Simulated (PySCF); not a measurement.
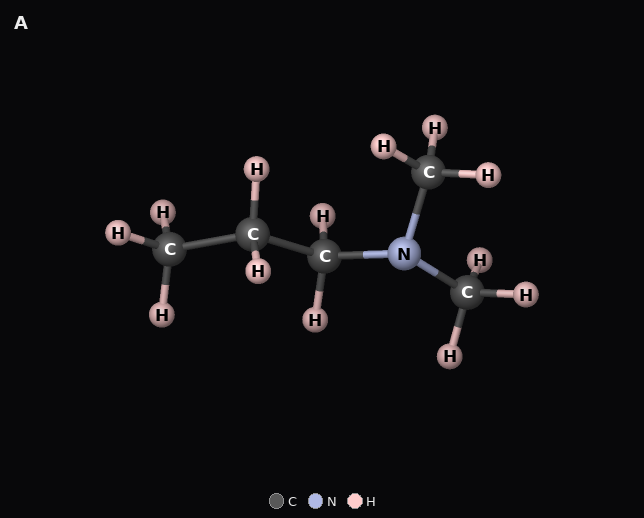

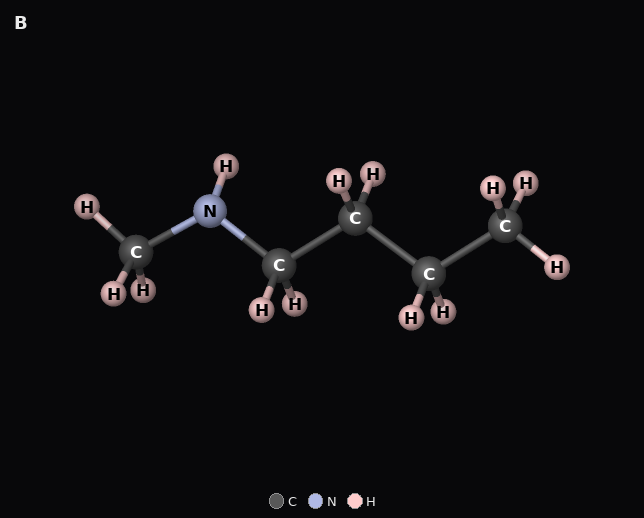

2 stationary structures of one formula. Geometries: PBE0-D3(BJ)/def2-SVP. Electronic energies: PBE0-D3(BJ)/def2-SVP (PySCF 2.14.0), without zero-point energy. No frequency run is at hand to confirm each as a minimum. Each is one conformer, not always the lowest.

Question: Which is lowest in energy, and by how much?

Answer: B is lowest; A lies 17.0 kJ/mol above it. A is `CCCN(C)C`, B is `CCCCNC`.

Timing: of two timed runs behind this (PBE0-D3(BJ)/def2-SVP geometry optimisation), the shorter took 66 s of wall time and the longer 74 s, on one thread of Arm Neoverse V1. Shared hosts.
